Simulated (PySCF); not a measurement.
**NMR shielding calculation of C$_{2}$H$_{8}$BFSi**

- system: C$_{2}$H$_{8}$BFSi
- method: GIAO WP04/pcSseg-2 NMR shielding, non-relativistic, gas phase (PySCF 2.14.0)

The geometry comes from this level: PBE0-D3(BJ)/def2-SVP. Figures and captions count atoms from 1; the log counts them from 0 in places.

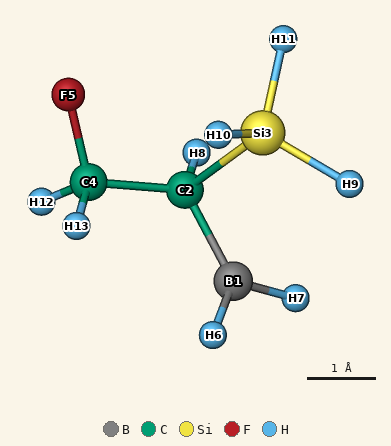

**Figure 1.** The structure (ball-and-stick view, seen at a tilt; atoms are numbered from 1 in the order of the input). Bond lengths as drawn: B–C 1.54 Å, B–H 1.21 Å, C–C 1.51 Å, C–F 1.38 Å, C–H 1.10 Å, C–Si 1.94 Å and H–Si 1.49 to 1.50 Å.

### Key numbers

```tsv
quantity	value
outcome	converged
total energy	−503.201360 hartree
HOMO	−9.90 eV
LUMO	−3.15 eV
dipole moment	0.96 D
isotropic shielding, B	29.9 ppm
isotropic shielding, C	80.3 to 130.3 ppm
isotropic shielding, Si	415.7 ppm
isotropic shielding, F	387.8 ppm
isotropic shielding, H	26.0 to 28.6 ppm
hardware	1 CPU thread, shared host
wall time	43 s
peak memory	1.2 GiB
```

### Input file
```
{"job": {"kind": "nmr", "xc": "WP04", "basis": "pcSseg-2", "pop": false}, "charge": 0, "multiplicity": 1}
B      0.012216     1.588824     0.033161
C     -0.422603     0.168772     0.424414
Si     1.356738    -0.574978     0.252626
C     -1.359440    -0.599389    -0.475176
F     -1.224851    -1.961680    -0.287185
H      0.083218     1.901893    -1.136763
H      0.367373     2.380276     0.873845
H     -0.681210     0.049933     1.488795
H      2.375566     0.519250     0.346449
H      1.493562    -1.218630    -1.082341
H      1.601265    -1.543914     1.356035
H     -2.409588    -0.338584    -0.260099
H     -1.157470    -0.376094    -1.536461
```

The first line tells a small driver script what to run in PySCF; the rest is the geometry in Å.

Run as:
```bash
OMP_NUM_THREADS=1 python <driver script> task.json out
```

### Log
```
coarse grid: 10928 points
cycle   1  E = -503.0742982382  dE =  9.368e-02  |g| = 8.322e-01  |ddm| = 2.292e+00
cycle   2  E = -502.9283592722  dE =  1.459e-01  |g| = 1.263e+00  |ddm| = 1.397e+00
cycle   3  E = -503.1870170639  dE = -2.587e-01  |g| = 1.281e-01  |ddm| = 1.044e+00
cycle   4  E = -503.1891487375  dE = -2.132e-03  |g| = 6.265e-02  |ddm| = 1.121e-01
cycle   5  E = -503.1900946022  dE = -9.459e-04  |g| = 1.290e-02  |ddm| = 4.900e-02
cycle   6  E = -503.1901306486  dE = -3.605e-05  |g| = 4.109e-03  |ddm| = 1.288e-02
cycle   7  E = -503.1901352216  dE = -4.573e-06  |g| = 4.866e-04  |ddm| = 3.937e-03
final grid: 100136 points
cycle   8  E = -503.2013450517  dE = -1.257e-04  |g| = 8.453e-03  |ddm| = 5.965e-02
cycle   9  E = -503.2013253744  dE =  1.968e-05  |g| = 1.319e-02  |ddm| = 1.142e-02
cycle  10  E = -503.2013596651  dE = -3.429e-05  |g| = 1.170e-03  |ddm| = 7.207e-03
cycle  11  E = -503.2013598468  dE = -1.817e-07  |g| = 4.933e-04  |ddm| = 1.079e-03
cycle  12  E = -503.2013598913  dE = -4.449e-08  |g| = 1.214e-04  |ddm| = 3.956e-04
cycle  13  E = -503.2013598942  dE = -2.897e-09  |g| = 3.594e-05  |ddm| = 1.167e-04
cycle  14  E = -503.2013598945  dE = -3.065e-10  |g| = 5.833e-06  |ddm| = 3.157e-05
```

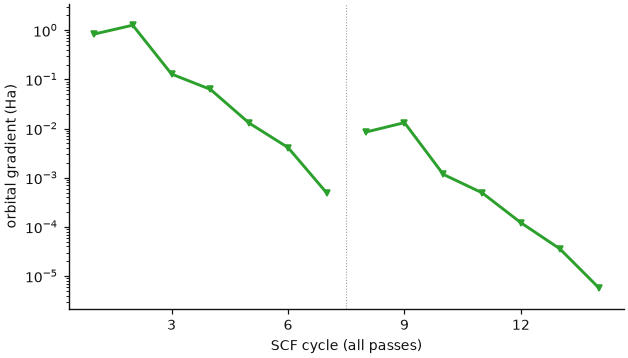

**Figure 2.** Convergence of the self-consistent field: orbital gradient against the SCF cycle. The dotted line marks the change from a coarse to the final integration grid. The first 7 cycles use a coarse grid, the final grid takes over at cycle 8, and the field converges after 14 cycles in all.

```
converged SCF energy = -503.2013598945

GIAO shielding tensors (ppm)
atom      isotropic    diamagn.    paramagn.     s11        s22        s33       span
  0 B       29.947     194.323    -164.376    -33.873      3.195    120.520    154.392
  1 C      130.252     249.169    -118.918     90.131    143.998    156.625     66.494
  2 Si     415.740     880.739    -464.999    363.462    419.138    464.619    101.157
  3 C       80.328     237.411    -157.083     38.132     66.532    136.321     98.189
  4 F      387.838     472.367     -84.530    347.023    375.005    441.486     94.463
  5 H       26.100      31.464      -5.364     20.784     27.938     29.579      8.795
  6 H       25.968      30.524      -4.556     21.447     27.476     28.980      7.534
  7 H       28.615      31.327      -2.712     25.594     28.069     32.182      6.588
  8 H       28.593      29.915      -1.322     25.472     27.206     33.100      7.628
  9 H       28.485      30.358      -1.873     25.357     26.997     33.101      7.743
 10 H       28.244      29.409      -1.164     25.343     26.218     33.172      7.829
 11 H       26.841      28.285      -1.444     22.775     27.261     30.488      7.712
 12 H       26.912      30.076      -3.164     23.203     26.706     30.828      7.624
```

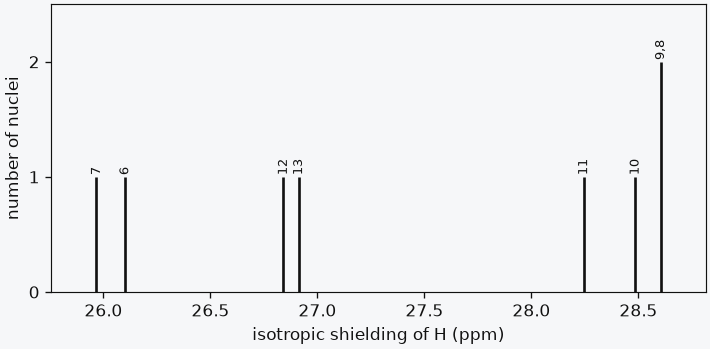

**Figure 3.** Isotropic shieldings of the hydrogen nuclei in this fixed geometry, labelled by atom number; shielding grows to the right, so chemical shift grows to the left. The least shielded is H7 (26.0 ppm), the most shielded H8 (28.6 ppm).

Hardware used: one thread of Arm Neoverse V1. The machine was shared with other jobs.
